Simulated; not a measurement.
# 4-layer 1T-ZrSe2 (AA) in a perpendicular field

Wanted: the out-of-plane response of the 4-layer 1T-ZrSe2 (AA). A positive field points along +c.

Main program and level: unnamed code; plane-wave DFT, PBE-D3(BJ), built-in PAW, in the first sound run; inputs show where later runs differ.

### Step 1. Starting point

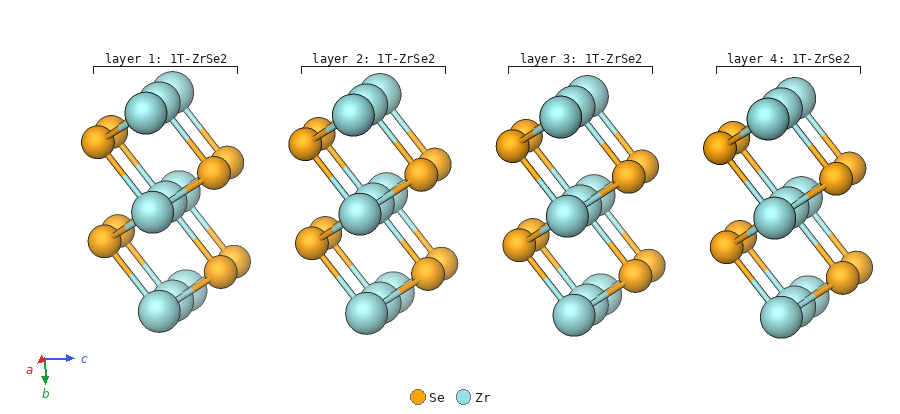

The starting structure, seen from the side, with the c axis across the page (selenium orange, zirconium light teal). 2×2×1 cells are drawn. Some periodic images of atoms are drawn too.

The cell holds 12 atoms: 8 Se and 4 Zr. Cell: a = 3.800 Å, b = 3.800 Å, c = 77.353 Å, α = 90.0°, β = 90.0°, γ = 120.0°. Regions: layer 1: 1T-ZrSe2, 3 atoms (2 Se and 1 Zr); layer 2: 1T-ZrSe2, 3 atoms (2 Se and 1 Zr); layer 3: 1T-ZrSe2, 3 atoms (2 Se and 1 Zr); layer 4: 1T-ZrSe2, 3 atoms (2 Se and 1 Zr). Vacuum lies along c.

### Step 2. Relaxation

The starting cell is a guess, so the in-plane lattice and the atoms are relaxed first, with the slab cut off from its images along the normal.

Contents of input.yaml:

```yaml
crystal:
  lattice:
    - [3.8, 0.0, 0.0]
    - [-1.9, 3.2908965344, 0.0]
    - [0.0, 0.0, 77.3533846619]
  atoms:
    - { symbol: Se, position: [0.6666666667, 0.3333333333, 0.3503401967] }
    - { symbol: Zr, position: [0.0, 0.0, 0.3727267166] }
    - { symbol: Se, position: [0.3333333333, 0.6666666667, 0.3951132364] }
    - { symbol: Se, position: [0.6666666667, 0.3333333333, 0.4351890523] }
    - { symbol: Zr, position: [0.0, 0.0, 0.4575755722] }
    - { symbol: Se, position: [0.3333333333, 0.6666666667, 0.479962092] }
    - { symbol: Se, position: [0.6666666667, 0.3333333333, 0.520037908] }
    - { symbol: Zr, position: [0.0, 0.0, 0.5424244278] }
    - { symbol: Se, position: [0.3333333333, 0.6666666667, 0.5648109477] }
    - { symbol: Se, position: [0.6666666667, 0.3333333333, 0.6048867636] }
    - { symbol: Zr, position: [0.0, 0.0, 0.6272732834] }
    - { symbol: Se, position: [0.3333333333, 0.6666666667, 0.6496598033] }
  periodic: [true, true, false]
kpoints:
  mp_grid: { grid: [12, 12, 1] }
hamiltonian:
  xc: pbe
  dispersion: d3bj
scf:
  occupations: { method: fermi_dirac, width: 0.05 }
  convergence: { dr2_threshold: 1.0e-09 }
relax:
  f_tol: 0.004
  max_steps: 90
  cell: {}
output:
  write_potential: true
  write_density: true
  volumetric_format: npy
```

Command:

```sh
> dft run input.yaml --threads 4 --pin off --max-ram 12288MiB --backend cpu --events-out ev --progress --plain --runs-dir out
```

Numbers of over 12 decimals in the logs are rounded to 6 here.

Log:

```text
Warning: relax.cell: scf.convergence.dr2_threshold = 1e-9 eV is looser than the 1.09175578243e-10 eV advised for a relaxation that steers and ends on the stress (1e-10 eV for each atom of the cell: 12, times the square of relax.cell.stress_2d_tol = 0.05 N/m over 33.2 Å (the atoms' height at the walk's start and 5 Å past either face), 1.508e-2 GPa, over a crystal's default 0.05). What an SCF threshold leaves in a stress goes as its square root, and in the free energy as the threshold itself, and one threshold admits the most on a small cell: [figures from the program's tests cut] Set scf.convergence.dr2_threshold to 1.09175578243e-10 eV or tighter. [rest of the remark cut]
Engine: dft, x86_64-unknown-linux-gnu
Pseudopotentials: kind: paw
Pseudopotential: Se, paw, valence charge 16, recommended cutoff 420 eV (normal), Se.paw
Pseudopotential: Zr, paw, valence charge 12, recommended cutoff 420 eV (normal), Zr.paw
Functional definition: PBE
  parameter kappa = 0.804
  parameter beta = 0.066725
  exchange = pbe_x(kappa = kappa, mu = beta*pi^2/3)
  correlation = pbe_c(beta = beta)
Crystal: 12 atoms, lattice volume = 967.336 Å³
Basis set: ecut = 420 eV, 18943 PW (Γ), exchange–correlation on 54×54×1080 points (8 copies of the dense FFT grid, shifted against one another)
Bands: 106, of which v1, the nominal top of the filled ones, is band 88 counted from 1 (87 counted from 0)
Symmetry: 12 space group operations
Space group: P-3m1 (ITA 164), of the structure as read, at distance tolerance 9.9e-5 Å
k-points: 19 of 144
Non-local potential: Se, projectors of the file, l = 0: 2, l = 1: 2, l = 2: 3, l = 3: 1
Non-local potential: Zr, projectors of the file, l = 0: 3, l = 1: 2, l = 2: 2, l = 3: 2
PAW form: soft (Blöchl's): semilocal exchange-correlation on the pseudo side does not see the compensation charge
PAW one-centre angular grid: Se, 590 points (default); XC on 64 Gauss nodes
PAW one-centre angular grid: Zr, 590 points (default); XC on 64 Gauss nodes
Initial density: superposition of atomic densities (neutral atoms: chi_scale 0, normalization atom), corrected by the library's trained network
Initial wavefunctions: pseudopotential atomic-orbital guess
Functional: x = pbe(κ = 0.804, μ = 0.219515), c = pbe(β = 0.066725)
SCF iter   1: F=—  HF=-60507.432969 eV  |F-HF|=—  |Δ(HF+E_count)|=         —  Δρ=6.71e-4  dr2=1.29e-2  ethr=1.77e-3  ⟨swp⟩=9.1  Hψ=8580  notcnv=0  defer=47
preconditioner: auto → LDOS  [metal: Δε(μ)=0.044 eV  Ē_g=7.204 eV  σ=0.050 eV  W_gap=0.21  n_scr=164 (ndim 8)  ℏωp=9.6 eV  f_vac=0.658  D(μ)=0.99/eV (n_scr^D=10)  β→1.0]
SCF iter   2: F=—  HF=-60507.433973 eV  |F-HF|=—  |Δ(HF+E_count)|=   1.00e-3  Δρ=7.96e-4  dr2=6.33e-2  ethr=7.35e-6  ⟨swp⟩=4.0  Hψ=5272  notcnv=0  defer=102
SCF iter   3: F=—  HF=-60507.428267 eV  |F-HF|=—  |Δ(HF+E_count)|=   5.71e-3  Δρ=3.83e-4  dr2=8.38e-3  ethr=7.35e-6  ⟨swp⟩=2.8  Hψ=2888  notcnv=0  defer=102
SCF iter   4: F=—  HF=-60507.427316 eV  |F-HF|=—  |Δ(HF+E_count)|=   9.52e-4  Δρ=8.43e-5  dr2=4.87e-4  ethr=4.76e-6  ⟨swp⟩=2.7  Hψ=2717  notcnv=0  defer=102
SCF iter   5: F=—  HF=-60507.427246 eV  |F-HF|=—  |Δ(HF+E_count)|=   6.96e-5  Δρ=3.57e-5  dr2=4.07e-5  ethr=2.77e-7  ⟨swp⟩=3.0  Hψ=3115  notcnv=0  defer=102
SCF iter   6: F=—  HF=-60507.427205 eV  |F-HF|=—  |Δ(HF+E_count)|=   4.15e-5  Δρ=1.52e-5  dr2=1.37e-5  ethr=2.31e-8  ⟨swp⟩=3.0  Hψ=3169  notcnv=0  defer=102
SCF iter   7: F=—  HF=-60507.427501 eV  |F-HF|=—  |Δ(HF+E_count)|=   2.97e-4  Δρ=3.81e-6  dr2=1.89e-7  ethr=7.78e-9  ⟨swp⟩=2.7  Hψ=2658  notcnv=0  defer=94
SCF iter   8: F=—  HF=-60507.427501 eV  |F-HF|=—  |Δ(HF+E_count)|=   2.05e-7  Δρ=1.63e-6  dr2=3.41e-8  ethr=1.07e-10  ⟨swp⟩=3.2  Hψ=3340  notcnv=0  defer=94
SCF iter   9: F=—  HF=-60507.427502 eV  |F-HF|=—  |Δ(HF+E_count)|=   1.27e-7  Δρ=4.58e-7  dr2=4.94e-9  ethr=1.94e-11  ⟨swp⟩=3.0  Hψ=3068  notcnv=0  defer=94
SCF iter  10: F=—  HF=-60507.427502 eV  |F-HF|=—  |Δ(HF+E_count)|=   1.35e-8  Δρ=2.11e-7  dr2=2.22e-9  ethr=1.00e-12  ⟨swp⟩=10.7  Hψ=13316  notcnv=0
SCF iter  11: F=-60507.427502 eV  HF=-60507.427502 eV  |F-HF|=2.10e-9  |Δ(HF+E_count)|=   2.37e-9  Δρ=8.10e-8  dr2=7.68e-11  ethr=1.00e-12  ⟨swp⟩=8.6  Hψ=10375  notcnv=0
SCF 1 converged in 11 iterations: F = -60507.427502 eV  dr2 = 7.68e-11
  greatest PAW one-centre occupation: 1.000 electrons in one spin orbital (limit 2), on the Se atom at site 6 (counted from 0), in its partial waves of l = 2
relax step   1: F+E_penalty+E_count = -60507.42750161 eV  Δ(F+E_penalty+E_count) = +0.000e0 eV  max|allowed force component| = 1.417e0 eV/Å  Δτ_max = 0.0000 Å  P = -15.841 N/m  Ω = 967.336 Å³  fix = [c, alpha, beta]  reactions: c -0.000 N/m  (11 SCF iters, accepted)
Crystal: 12 atoms, lattice volume = 941.694 Å³
Basis set: ecut = 420 eV, 18499 PW (Γ), exchange–correlation on 54×54×1080 points (8 copies of the dense FFT grid, shifted against one another)
Initial density: handed on by an earlier stage of this run
Initial wavefunctions: those handed on with the density
iter 1 solved again at ethr=6.89e-4 eV; its pass at ethr=3.10e-3 eV (dr2=1.21e0 eV) is discarded
SCF iter   1: F=—  HF=-60508.460617 eV  |F-HF|=—  |Δ(HF+E_count)|=         —  Δρ=5.56e-3  dr2=1.21e0  ethr=6.89e-4  ⟨swp⟩=3.4  Hψ=11277  notcnv=0
preconditioner: auto → LDOS  [insulator: Δε(μ)=0.236 eV  Ē_g=7.637 eV  σ=0.050 eV  W_gap=0.82  n_scr=152 (ndim 8)  ℏωp=9.7 eV  f_vac=0.665  D(μ)=0.29/eV (n_scr^D=4)  ε∞_Penn≈2.6  β→1.0]
SCF iter   2: F=—  HF=-60510.749282 eV  |F-HF|=—  |Δ(HF+E_count)|=    2.29e0  Δρ=1.67e-2  dr2=1.28e1  ethr=6.88e-4  ⟨swp⟩=6.1  Hψ=6007  notcnv=0  defer=48  recentre
preconditioner: auto → Resta (q_TF=auto, 2.063 Å⁻¹)  ε∞=2.3  [insulator: Δε(μ)=0.978 eV  Ē_g=8.358 eV  σ=0.050 eV  W_gap=1.00  n_scr=152 (ndim 8)  ℏωp=9.7 eV  f_vac=0.665  D(μ)=0.00/eV (n_scr^D=0)  ε∞_Penn≈2.3  vacuum switching on, ρ_ref=5.1e-3 e/Å³  β→0.5]
SCF iter   3: F=—  HF=-60508.239775 eV  |F-HF|=—  |Δ(HF+E_count)|=    2.51e0  Δρ=1.66e-3  dr2=2.01e-2  ethr=6.88e-4  ⟨swp⟩=4.7  Hψ=4417  notcnv=0  defer=142
SCF iter   4: F=—  HF=-60508.243241 eV  |F-HF|=—  |Δ(HF+E_count)|=   3.47e-3  Δρ=1.02e-3  dr2=2.73e-2  ethr=1.14e-5  ⟨swp⟩=3.4  Hψ=4504  notcnv=0  defer=150
SCF iter   5: F=—  HF=-60508.238584 eV  |F-HF|=—  |Δ(HF+E_count)|=   4.66e-3  Δρ=2.64e-4  dr2=2.36e-3  ethr=1.14e-5  ⟨swp⟩=2.8  Hψ=2721  notcnv=0  defer=150
SCF iter   6: F=—  HF=-60508.238514 eV  |F-HF|=—  |Δ(HF+E_count)|=   7.00e-5  Δρ=1.88e-4  dr2=3.03e-3  ethr=1.34e-6  ⟨swp⟩=3.1  Hψ=3110  notcnv=0  defer=150
[...]
relax step  10: F+E_penalty+E_count = -60508.50722105 eV  Δ(F+E_penalty+E_count) = -7.802e-5 eV  max|allowed force component| = 2.131e-2 eV/Å  Δτ_max = 0.0127 Å  P = +0.061 N/m  Ω = 937.509 Å³  energy of the carried Pulay correction = +8.050e-4 eV  fix = [c, alpha, beta]  reactions: c +0.000 N/m  (10 SCF iters, accepted)
relax step  11: F+E_penalty+E_count = -60508.50734094 eV  Δ(F+E_penalty+E_count) = -1.199e-4 eV  max|allowed force component| = 5.243e-4 eV/Å  Δτ_max = 0.0039 Å  P = -0.002 N/m  Ω = 937.135 Å³  energy of the carried Pulay correction = +8.152e-4 eV  fix = [c, alpha, beta]  reactions: c -0.000 N/m  (10 SCF iters, accepted)
Basis set: ecut = 420 eV, 18427 PW (Γ), exchange–correlation on 50×50×1080 points (8 copies of the dense FFT grid, shifted against one another)
Initial wavefunctions: pseudopotential atomic-orbital guess (no wavefunctions were taken with the density)
iter 1 solved again at ethr=1.40e-6 eV; its pass at ethr=3.10e-3 eV (dr2=2.47e-3 eV) is discarded
SCF iter   1: F=—  HF=-60508.506172 eV  |F-HF|=—  |Δ(HF+E_count)|=         —  Δρ=1.54e-5  dr2=3.35e-7  ethr=1.40e-6  ⟨swp⟩=5.6  Hψ=15655  notcnv=0
eigensolver tolerance schedule: the retry pair's looser diagonalisation over-reported the residual by 7370.19 of it (diagonalisation noise at an unbounded share of the residual, at the tolerance the schedule requests for it); recorded, not acted on — ethr = c·dr2/N_el stays at c = 1.0e-1
preconditioner: auto → LDOS  [insulator: Δε(μ)=0.192 eV  Ē_g=7.731 eV  σ=0.050 eV  W_gap=0.73  n_scr=152 (ndim 8)  ℏωp=9.7 eV  f_vac=0.681  D(μ)=0.31/eV (n_scr^D=4)  ε∞_Penn≈2.6  β→1.0]
SCF iter   2: F=—  HF=-60508.506410 eV  |F-HF|=—  |Δ(HF+E_count)|=   2.38e-4  Δρ=4.33e-6  dr2=5.53e-7  ethr=1.91e-10  ⟨swp⟩=5.1  Hψ=6711  notcnv=0
SCF iter   3: F=—  HF=-60508.506410 eV  |F-HF|=—  |Δ(HF+E_count)|=   1.74e-7  Δρ=4.88e-6  dr2=8.06e-7  ethr=1.91e-10  ⟨swp⟩=2.8  Hψ=3949  notcnv=0
SCF iter   4: F=—  HF=-60508.506410 eV  |F-HF|=—  |Δ(HF+E_count)|=   1.29e-7  Δρ=1.21e-6  dr2=6.04e-9  ethr=1.91e-10  ⟨swp⟩=2.9  Hψ=3038  notcnv=0
SCF iter   5: F=—  HF=-60508.506410 eV  |F-HF|=—  |Δ(HF+E_count)|=   1.72e-9  Δρ=5.48e-7  dr2=2.13e-8  ethr=3.43e-12  ⟨swp⟩=4.4  Hψ=4522  notcnv=0
SCF iter   6: F=—  HF=-60508.506410 eV  |F-HF|=—  |Δ(HF+E_count)|=  2.91e-11  Δρ=1.91e-7  dr2=1.17e-9  ethr=3.43e-12  ⟨swp⟩=2.4  Hψ=2599  notcnv=0
SCF iter   7: F=-60508.506410 eV  HF=-60508.506410 eV  |F-HF|=0.00e0  |Δ(HF+E_count)|=   2.98e-9  Δρ=9.50e-8  dr2=2.30e-10  ethr=1.00e-12  ⟨swp⟩=15.2  Hψ=13760  notcnv=0
SCF 12 converged in 7 iterations: F = -60508.506410 eV  dr2 = 2.30e-10
relax step  12: F+E_penalty+E_count = -60508.50640955 eV  Δ(F+E_penalty+E_count) = +9.314e-4 eV  max|allowed force component| = 6.574e-4 eV/Å  Δτ_max = 0.0000 Å  P = +0.001 N/m  Ω = 937.135 Å³  fix = [c, alpha, beta]  reactions: c +0.000 N/m  stress off target by 1.28e-3 N/m on what of the cell is left free  SCF on the basis re-selected at this cell (its energy is not comparable with the rows above)  (7 SCF iters)
basis re-selected at this cell: Δ(F+E_penalty+E_count) = +9.314e-4 eV, ΔP = +0.004 N/m vs the last step (what re-selecting the basis moved, of the pressure what is left beyond the Pulay correction that the steps carried, after the strain that the cell walked since its last selection, with what the two solves' SCF thresholds leave and, on support functions, any second-order correction that the steps lacked; it is no measure of the basis error at this ecutwfc). The dense FFT grid was sized anew with the basis: this SCF ran on 25×25×540 points, the steps before it on 27×27×540, so part of this shift can come from that change (see relax.cell in the input reference). [rest of the remark cut]
WARN: The output density's exchange-correlation potential varies sharply where the density is thin. Do not read a vacuum level from v_tot or v_xc, or from such a field of the output density. On a cell that repeats whose density bears no net charge and no dipole along the vacuum's axis use v_es (v_loc + v_h of the components); under efield.dipole_correction with no amplitude use v_es + v_field, which holds any externa [...]
SCF converged after 7 iterations
Free energy (F): -60508.506410 eV
Harris-Foulkes:  -60508.506410 eV  (|F-HF|=0.00e0)
Internal energy: -60508.503116 eV  (E = F + TS)
E sigma→0 (E₀):  -60508.504763 eV
Entropy (-TS):   -0.003293 eV (-0.274 meV/atom)
Fermi energy:    -5.394080 eV
--- Per-component energies (eV) ---
  E_band       = -6099.226803
  E_kinetic    = 2283.934888
  E_local      = -2652426.725562  (includes V_loc(G=0)·N_el)
  E_nonlocal   = -4455.909431
  E_hartree    = 1324308.671306
  E_xc         = -1486.041516
  E_vxc        = -1556.375018  (∫ρ·V_xc dr)
  E_paw        = -27101.254882  (= ΣΔE_a)
  E_vpaw       = 1438.509371  (= ΣTr[D̂ρ^β])
  E_aug_tail   = -0.004644  (compensation charges beyond the density's cutoff)
  E_ewald      = 1298373.269801
  E_disp       = -4.443074  (pairwise vdW)
  E_smearing   = -0.003293  (= −TS)
  E_closure    = -0.000000  (closes the sum)
  Σ components = -60508.506410   (vs F -60508.506410, Δ=0.00e0)
--- Forces (eV/Å), atoms counted from 1 ---
  atom   1  Se    -0.00000000     0.00000000    -0.00054106
  atom   2  Zr     0.00000000    -0.00000000    -0.00012779
  atom   3  Se     0.00000000    -0.00000000    -0.00011856
  atom   4  Se    -0.00000000     0.00000000    -0.00065742
  atom   5  Zr     0.00000000    -0.00000000     0.00028952
  atom   6  Se     0.00000000    -0.00000000     0.00029364
  atom   7  Se     0.00000000     0.00000000    -0.00029364
  atom   8  Zr    -0.00000000     0.00000000    -0.00028952
  atom   9  Se     0.00000000    -0.00000000     0.00065742
  atom  10  Se    -0.00000000     0.00000000     0.00011856
  atom  11  Zr    -0.00000000     0.00000000     0.00012779
  atom  12  Se     0.00000000    -0.00000000     0.00054106
  max |Σ_I F_I| component: 1.39e-17 eV/Å
--- 2D stress c σ (N/m, compression-positive) ---
        0.001279       0.000000       0.000000
        0.000000       0.001279       0.000000
        0.000000       0.000000       0.000000
  P = ½ c Tr σ = 0.0013 N/m
--- Band table (eV; the first three rows and the last of 19) ---
  k-point 0: bands = [... 84 lower, -5.5166, -5.5166, -5.4726, -5.4726, -4.4423, -4.4423, -4.4258, -4.4258, ... 14 higher]
  k-point 1: bands = [... 84 lower, -5.8701, -5.7759, -5.7250, -5.6426, -4.3812, -4.3640, -4.3504, -4.3457, ... 14 higher]
  k-point 2: bands = [... 84 lower, -6.1860, -6.1278, -6.0954, -5.7855, -4.5280, -4.5006, -4.4916, -4.4857, ... 14 higher]
  k-point 18: bands = [... 84 lower, -7.6011, -7.6011, -7.4957, -7.3198, -3.6248, -3.6018, -3.5795, -3.5731, ... 14 higher]
  the weakly bound empty levels are not read free of the cell's end (no_gap_told)
--- Relaxed structure (11 steps of the walk, 10 accepted, 1 SCFs on fresh bases) ---
  F+E_penalty+E_count = -60508.50640955 eV   max|allowed force component| = 6.574e-4 eV/Å   (the final SCF, on the basis selected at the relaxed cell)
  cell:  # Å, volume = 937.1354 Å³
    - [3.740212, 0, 0]
    - [-1.870106, 3.239118, 0]
    - [0, 0, 77.3533846619]
  atoms:
    - { symbol: Se, position: [0.666667, 0.333333, 0.362145] }
    - { symbol: Zr, position: [2.6394723320993905e-17, 0, 0.382841] }
    - { symbol: Se, position: [0.333333, 0.666667, 0.403481] }
    - { symbol: Se, position: [0.666667, 0.333333, 0.440346] }
    - { symbol: Zr, position: [8.902052034313806e-18, 0, 0.460987] }
    - { symbol: Se, position: [0.333333, 0.666667, 0.481624] }
    - { symbol: Se, position: [0.666667, 0.333333, 0.518376] }
    - { symbol: Zr, position: [-8.902052034313809e-18, 0, 0.539013] }
    - { symbol: Se, position: [0.333333, 0.666667, 0.559654] }
    - { symbol: Se, position: [0.666667, 0.333333, 0.596519] }
    - { symbol: Zr, position: [-2.6394723320993912e-17, 0, 0.617159] }
    - { symbol: Se, position: [0.333333, 0.666667, 0.637855] }
```

Wall time 5.7 min (4 threads of Intel Xeon Platinum 8375C at 2.90GHz (Ice Lake), shared host); peak memory 3.3 GiB.

The steps of the relaxation:

| step | energy less that of the first step (eV) | largest force component (eV/Å) | volume (Å³) |
| --- | --- | --- | --- |
| 1 | 0.0000 | 1.4174 | 967.34 |
| 2 | -0.8110 | 0.6103 | 941.69 |
| 3 | -0.9658 | 0.0853 | 937.06 |
| 4 | -1.0132 | 0.0581 | 933.40 |
| 5 | -1.0567 | 0.0301 | 934.41 |
| 6 | -1.0780 | 0.0218 | 936.01 |
| 7 | -1.0779 | 0.0381 | 936.63 |
| 8 | -1.0794 | 0.0118 | 936.87 |
| 9 | -1.0796 | 0.0231 | 936.56 |
| 10 | -1.0797 | 0.0213 | 937.51 |
| 11 | -1.0798 | 0.0005 | 937.14 |
| 12* | -1.0789 | 0.0007 | 937.14 |

Relaxation steps marked * repeat the geometry before them on a plane-wave basis chosen anew for their cell, so energy and pressure can jump there. Relaxation step 7 was tried and not accepted.

The run keeps the 12 symmetry operations that it works with, so distortions that break them were not tested.

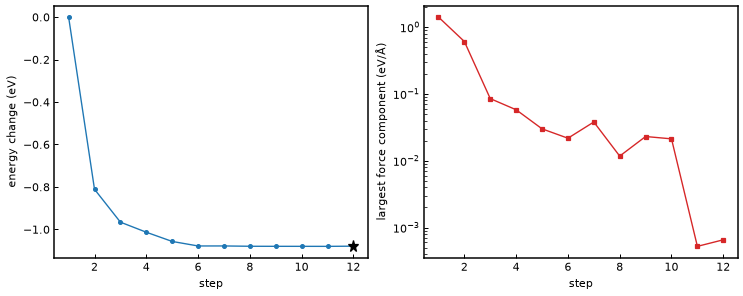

Energy and largest force along the relaxation. Stars mark steps on a basis chosen anew.

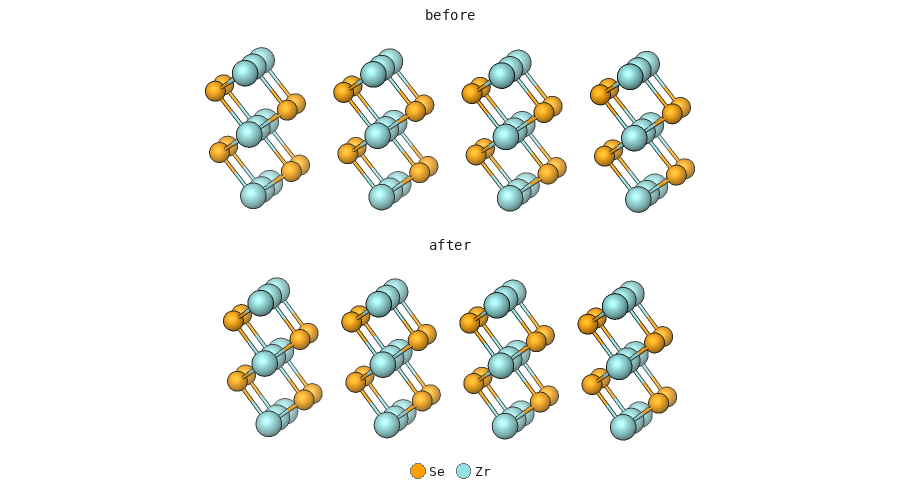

Before and after, at one scale.

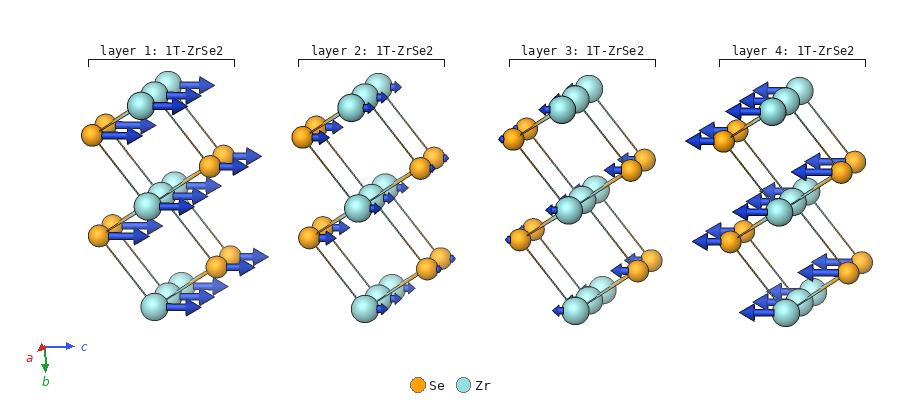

Displacements in the relaxation, exaggerated, measured against the changing cell; the longest in the cell stands for 0.91 Å. 2×2×1 cells are drawn. Some periodic images of atoms are drawn too.

| cell as run | before | after | change |
| --- | --- | --- | --- |
| a (Å) | 3.800 | 3.740 | -1.6 % |
| b (Å) | 3.800 | 3.740 | -1.6 % |

The atoms that moved most (Å, along periodic axes as changes of fractional coordinates times the final cell, across vacuum about the mean position):

| atom | dx | dy | dz | length |
| --- | --- | --- | --- | --- |
| Se12 | 0.000 | 0.000 | -0.913 | 0.913 |
| Se1 | 0.000 | 0.000 | 0.913 | 0.913 |
| Zr2 | 0.000 | 0.000 | 0.782 | 0.782 |
| Zr11 | 0.000 | 0.000 | -0.782 | 0.782 |
| Se3 | 0.000 | 0.000 | 0.647 | 0.647 |
| Se10 | 0.000 | 0.000 | -0.647 | 0.647 |
| Se9 | 0.000 | 0.000 | -0.399 | 0.399 |
| Se4 | 0.000 | 0.000 | 0.399 | 0.399 |

Numbers from this step:

| Property | Result |
| --- | --- |
| energy at zero smearing | -60508.5048 eV |

The lattice constant a goes from 3.800 to 3.740 Å.

[end of part 1 of 4]

[Logs are printed without paths, hosts, clocks, repeated set-up lines and the standing remarks that a program may print on its own settings, such as how far it seeks lower states.]

[Hosts, paths, dates, database ids (printed as entryN), source tags and the programs' standing remarks are cut or masked in the printed files.]

[Maps of the electrostatic potential energy from the program leave out the sawtooth potential of an applied field or a dipole correction, so their vacuum need not be flat; planar profiles and work functions include it.]
